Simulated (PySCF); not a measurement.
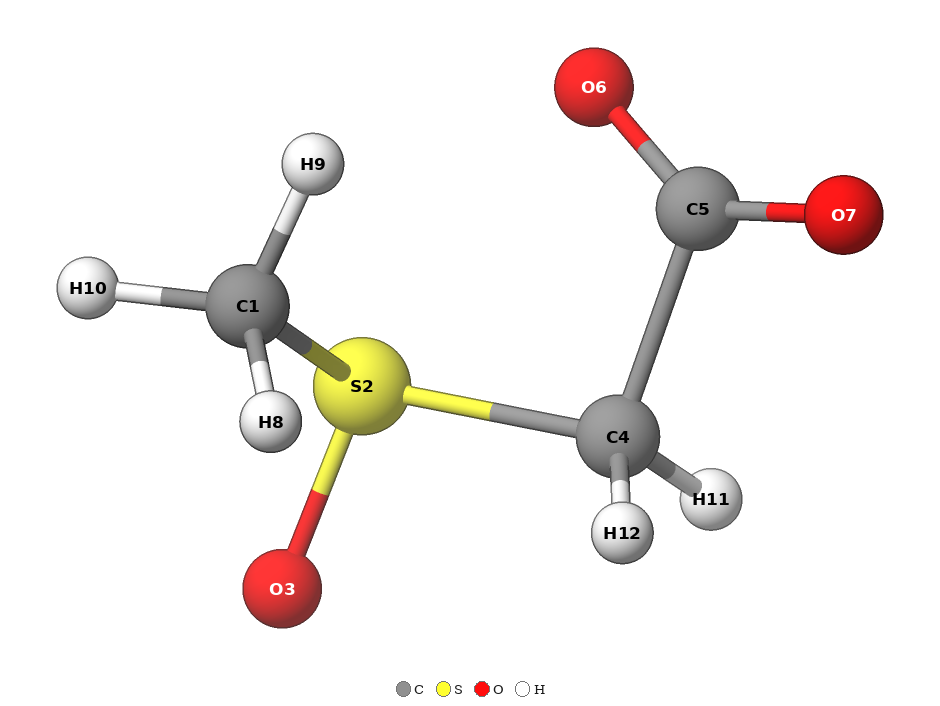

The species is neutral and a spin doublet. Computed geometry: GFN2-xTB optimisation. No frequency run is at hand to confirm it as a minimum. Method: UKS B3LYP, pcH-1 on C H O S, non-relativistic (PySCF 2.14.0). Fermi-contact and spin-dipolar terms alone, no spin-orbit part.

Question. Which nucleus has the largest dipolar (anisotropic) hyperfine coupling?

Answer. 17O at O7: principal values −96.5, 46.3, 50.3 MHz.

List the isotropic and dipolar parts for the nuclei with the largest dipolar parts, one of each equivalent set.

```csv
atom,isotope,a_iso (MHz),dipolar part (MHz)
O7,17O,−22.3,"−96.5, 46.3, 50.3"
O3,17O,−17.1,"−93.1, 45.4, 47.7"
C4,13C,3.8,"−31.9, −28.6, 60.5"
O6,17O,−14.2,"−49.9, 24.8, 25.2"
S2,33S,12.7,"−13.8, −9.5, 23.3"
H12,1H,−20.6,"−13.6, −0.6, 14.2"
H11,1H,−10.2,"−13.2, −0.6, 13.8"
C5,13C,−50.2,"−8.1, 2.0, 6.1"
```

Run time: the PySCF run behind this (12 atoms in its input) took 67 s (wall time) on one thread of Arm Neoverse V1, with a peak memory of 0.92 GiB. The host was shared with other jobs.
